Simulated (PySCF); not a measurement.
# Geometry relaxation, with input and output: C₆O₆W

System: C₆O₆W (W(CO)6), SMILES [O+]#[C-]->[W](<-[C-]#[O+])(<-[C-]#[O+])(<-[C-]#[O+])(<-[C-]#[O+])<-[C-]#[O+].
Method: PBE0-D3(BJ)/def2-SVP geometry optimisation, gas phase (PySCF 2.14.0).

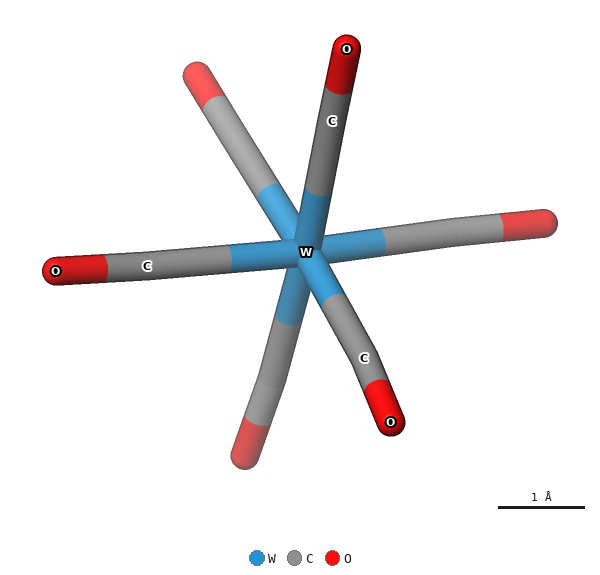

*The input geometry (stick view, seen at an oblique angle). Sticks mark near contacts.*

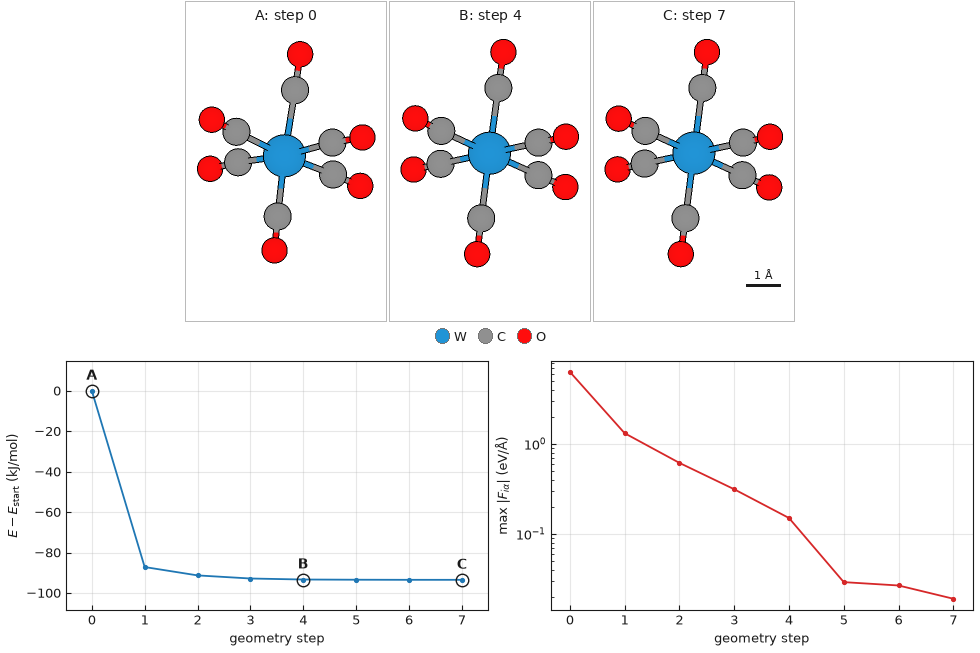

*Frames of the relaxation (ball-and-stick view, seen at a tilt) above the curves, on which the letters mark them (steps are counted from 0).*

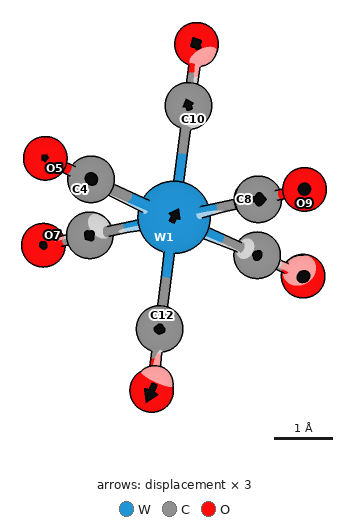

*Start (faint) and end (solid) with the displacements as black arrows, magnified 3 times (ball-and-stick view, seen at a tilt). The two geometries are laid on each other by the best rigid fit.*

After 7 geometry steps the energy has fallen by 93.5 kJ/mol. Largest force component: 6.3 eV/Å at the start, 0.019 eV/Å at the end. The largest move after the best rigid fit is that of O13, 0.13 Å. By element the largest moves are O 0.13 Å, C 0.11 Å, W 0.09 Å. Distances before and after: W1–C12 1.931 → 2.073 Å, W1–C6 1.940 → 2.073 Å, W1–C2 1.994 → 2.072 Å, C8–O9 1.191 → 1.142 Å. Among the angles that change: W1–C4–O5 172.7° → 179.9°, C6–W1–C8 174.5° → 180.0°, C8–W1–C10 85.4° → 90.1°. (Atoms are counted from 1 in the order of the input.)

The input that produced these results follows, with the program's output.

**Input**
```
{"job": {"xc": "PBE0", "basis": "def2-SVP", "d3": "d3bj", "grid": 1, "maxiter": 30, "shake": 0.03, "kind": "geom"}, "charge": 0, "multiplicity": 1}
W      0.061730    -0.077160     0.012250
C     -0.027310    -0.016710     2.003520
O     -0.078710    -0.011510     3.120960
C      0.109490     0.010360    -2.021220
O      0.007440    -0.012110    -3.178930
C      1.999270     0.022910    -0.001240
O      3.176500     0.007520     0.008260
C     -1.963570     0.007180    -0.022930
O     -3.152110     0.001310     0.046090
C     -0.017730     2.002610     0.033030
O     -0.043900     3.137830     0.032020
C      0.028220    -2.007730     0.018730
O     -0.068680    -3.116640    -0.028340
```

The first line tells a small driver script what to run in PySCF; the rest is the geometry in Å.

Command:
```bash
OMP_NUM_THREADS=2 python <driver script> task.json out
```

**Log**
```
step   0  E = -745.93020261  max force = 0.122604
step   1  E = -745.96340864  max force = 0.025548
step   2  E = -745.96498391  max force = 0.011963
step   3  E = -745.96556851  max force = 0.006099
step   4  E = -745.96576063  max force = 0.002925
step   5  E = -745.96579868  max force = 0.000568
step   6  E = -745.96581711  max force = 0.000522
step   7  E = -745.96581877  max force = 0.000371
optimisation converged
```

**Trajectory as extended XYZ (Å, eV, eV/Å), 8 frames, from step=0 to step=7**
```
13
Properties=species:S:1:pos:R:3:forces:R:3 step=0 energy=-20297.79469
W     0.0617   -0.0772    0.0123   -1.6590   4.6244  -1.1056
C    -0.0273   -0.0167    2.0035    0.1496  -0.6055  -1.1381
O    -0.0787   -0.0115    3.1210   -0.1484   0.2283   3.1132
C     0.1095    0.0104   -2.0212   -0.6957  -0.7910  -3.3642
O     0.0074   -0.0121   -3.1789    0.4723   0.3329   2.2909
C     1.9993    0.0229   -0.0012    6.3045  -0.8127   0.4417
O     3.1765    0.0075    0.0083   -3.1834   0.3887  -0.1551
C    -1.9636    0.0072   -0.0229   -6.1523  -0.8194   0.5995
O    -3.1521    0.0013    0.0461    4.8381   0.3093  -0.4755
C    -0.0177    2.0026    0.0330    0.2206   0.2362  -0.1139
O    -0.0439    3.1378    0.0320   -0.0893   0.3909   0.0584
C     0.0282   -2.0077    0.0187    0.1729   0.7118  -0.1395
O    -0.0687   -3.1166   -0.0283   -0.2299  -4.1939  -0.0118
13
Properties=species:S:1:pos:R:3:forces:R:3 step=1 energy=-20298.69827
W     0.0373   -0.0353   -0.0048   -0.2599   1.3138  -0.0655
C     0.0260   -0.0362    2.0658   -0.1639  -0.1236  -0.5169
O     0.0178   -0.0382    3.2033    0.0381   0.0422   0.5351
C     0.0300    0.0257   -2.0832   -0.2380  -0.3698  -0.2968
O    -0.0648    0.0270   -3.2242    0.1993   0.1278   0.3760
C     2.0868    0.0054    0.0692    1.2814  -0.2725  -0.0328
O     3.2378    0.0016    0.1100   -1.0006   0.1165  -0.0235
C    -2.0416    0.0096   -0.0661   -0.8007  -0.3402   0.3250
O    -3.1904    0.0209   -0.0405    0.8683   0.0971  -0.1562
C    -0.0286    2.0723   -0.0054    0.1839  -0.6602  -0.0102
O    -0.0573    3.2101   -0.0104   -0.0567   0.2474   0.0185
C     0.0236   -2.0893    0.0143   -0.1263   0.2975  -0.2449
O    -0.0459   -3.2259   -0.0057    0.0751  -0.4758   0.0923
13
Properties=species:S:1:pos:R:3:forces:R:3 step=2 energy=-20298.74114
W     0.0301   -0.0159   -0.0011   -0.1452   0.1483  -0.0121
C    -0.0808   -0.0015    2.0691    0.2799  -0.0706   0.1019
O    -0.1350    0.0154    3.2105   -0.0724   0.0064  -0.1094
C     0.0624   -0.0044   -2.0734   -0.1885  -0.0267   0.2246
O     0.0266   -0.0016   -3.2128    0.0855   0.0167  -0.2286
C     2.1014    0.0203   -0.0251   -0.1948  -0.1025   0.2198
O     3.2412    0.0401   -0.0375    0.2251   0.0290  -0.0531
C    -2.0444   -0.0238    0.0008    0.6152   0.0165  -0.0180
O    -3.1809   -0.0174    0.0307   -0.5961  -0.0086  -0.0345
C     0.0226    2.0541    0.0383   -0.0270  -0.1601  -0.1079
O     0.0142    3.1941    0.0596    0.0068   0.2079   0.0324
C     0.0115   -2.0843   -0.0115   -0.0592  -0.2940  -0.0460
O    -0.0383   -3.2273   -0.0255    0.0706   0.2378   0.0309
13
Properties=species:S:1:pos:R:3:forces:R:3 step=3 energy=-20298.75704
W     0.0165   -0.0037   -0.0059    0.0521  -0.2359   0.0916
C    -0.0046   -0.0211    2.0640   -0.0458   0.0829   0.1667
O    -0.0179   -0.0190    3.2069    0.0077  -0.0337  -0.1266
C     0.0093    0.0100   -2.0753   -0.0093   0.0269   0.0752
O    -0.0276    0.0221   -3.2154    0.0389  -0.0125  -0.1445
C     2.0898   -0.0017    0.0491   -0.2585   0.0702  -0.1183
O     3.2289    0.0075    0.0741    0.2712  -0.0260   0.0386
C    -2.0532   -0.0121   -0.0384    0.2751   0.0737   0.0696
O    -3.1925   -0.0030   -0.0406   -0.3136  -0.0347  -0.0296
C    -0.0011    2.0589    0.0051    0.0023   0.1015   0.0113
O    -0.0162    3.2005    0.0158    0.0036   0.0595  -0.0056
C     0.0136   -2.0737   -0.0082   -0.0739  -0.2638  -0.0371
O    -0.0142   -3.2169   -0.0091    0.0503   0.1919   0.0087
13
Properties=species:S:1:pos:R:3:forces:R:3 step=4 energy=-20298.76227
W     0.0159   -0.0081   -0.0015   -0.0264   0.0294  -0.0223
C    -0.0186   -0.0159    2.0699    0.0117   0.0141  -0.0006
O    -0.0406   -0.0139    3.2116   -0.0025  -0.0100   0.0025
C     0.0214    0.0072   -2.0751   -0.0354  -0.0055  -0.0330
O    -0.0017    0.0170   -3.2171    0.0380  -0.0004   0.0509
C     2.0890   -0.0001    0.0294    0.0445   0.0114  -0.0186
O     3.2312    0.0073    0.0447   -0.0534  -0.0065   0.0058
C    -2.0562   -0.0117   -0.0253   -0.1343   0.0194   0.0401
O    -3.1994   -0.0070   -0.0268    0.1504  -0.0134  -0.0220
C     0.0004    2.0670    0.0117    0.0125   0.0007   0.0090
O    -0.0121    3.2091    0.0231    0.0004  -0.0490  -0.0067
C     0.0114   -2.0806   -0.0096   -0.0347  -0.0005  -0.0056
O    -0.0101   -3.2223   -0.0129    0.0293   0.0103   0.0006
13
Properties=species:S:1:pos:R:3:forces:R:3 step=5 energy=-20298.76331
W     0.0117   -0.0067   -0.0001   -0.0025  -0.0024  -0.0167
C    -0.0209   -0.0145    2.0720    0.0134   0.0052  -0.0006
O    -0.0429   -0.0147    3.2137   -0.0004  -0.0053  -0.0038
C     0.0220    0.0070   -2.0731   -0.0235  -0.0008  -0.0019
O     0.0111    0.0164   -3.2150    0.0230  -0.0015   0.0118
C     2.0852    0.0018    0.0233    0.0044  -0.0015  -0.0007
O     3.2271    0.0085    0.0358   -0.0159  -0.0022   0.0005
C    -2.0596   -0.0116   -0.0208   -0.0292   0.0150   0.0166
O    -3.2017   -0.0104   -0.0263    0.0266  -0.0077  -0.0105
C     0.0024    2.0658    0.0126   -0.0023   0.0050   0.0089
O    -0.0066    3.2078    0.0228    0.0037  -0.0150  -0.0060
C     0.0081   -2.0798   -0.0098   -0.0134   0.0114   0.0061
O    -0.0055   -3.2216   -0.0130    0.0161  -0.0001  -0.0036
13
Properties=species:S:1:pos:R:3:forces:R:3 step=6 energy=-20298.76381
W     0.0060   -0.0043    0.0014   -0.0008  -0.0250  -0.0014
C    -0.0185   -0.0129    2.0737   -0.0002  -0.0024  -0.0037
O    -0.0367   -0.0167    3.2154    0.0053  -0.0001   0.0021
C     0.0215    0.0073   -2.0707   -0.0021   0.0056   0.0085
O     0.0267    0.0155   -3.2125    0.0031  -0.0030  -0.0114
C     2.0791   -0.0032    0.0192   -0.0196   0.0122   0.0066
O     3.2208   -0.0016    0.0297    0.0112  -0.0039  -0.0026
C    -2.0656   -0.0070   -0.0174    0.0190  -0.0026  -0.0059
O    -3.2073   -0.0086   -0.0290   -0.0243   0.0003   0.0028
C    -0.0024    2.0672    0.0135    0.0074   0.0066   0.0018
O    -0.0097    3.2090    0.0213    0.0011   0.0025  -0.0020
C     0.0085   -2.0775   -0.0092   -0.0013   0.0268   0.0097
O     0.0081   -3.2192   -0.0130    0.0012  -0.0171  -0.0046
13
Properties=species:S:1:pos:R:3:forces:R:3 step=7 energy=-20298.76385
W     0.0029   -0.0042    0.0018    0.0122  -0.0005   0.0028
C    -0.0161   -0.0150    2.0741   -0.0133   0.0005  -0.0051
O    -0.0304   -0.0209    3.2159    0.0078   0.0003   0.0043
C     0.0196    0.0075   -2.0703    0.0043   0.0001   0.0017
O     0.0295    0.0152   -3.2121   -0.0021  -0.0015  -0.0034
C     2.0754    0.0020    0.0203   -0.0084  -0.0134  -0.0001
O     3.2172    0.0053    0.0312    0.0058   0.0032  -0.0013
C    -2.0692   -0.0097   -0.0178    0.0058   0.0020  -0.0055
O    -3.2110   -0.0139   -0.0311   -0.0068   0.0018   0.0047
C     0.0024    2.0678    0.0120   -0.0185   0.0022   0.0027
O    -0.0001    3.2096    0.0177    0.0068   0.0011  -0.0009
C     0.0043   -2.0770   -0.0077    0.0092   0.0191   0.0018
O     0.0061   -3.2187   -0.0118   -0.0028  -0.0147  -0.0018
```

**Summary**

```csv
quantity,value
outcome,converged
total energy,−745.965819 hartree
dipole moment,0.01 D
point group,Oh
hardware,"2 CPU threads, shared host"
wall time,3 min (CPU time 4.2 min)
peak memory,0.94 GiB
```

Hardware used: 2 threads of Arm Neoverse V1. The machine was shared with other jobs.
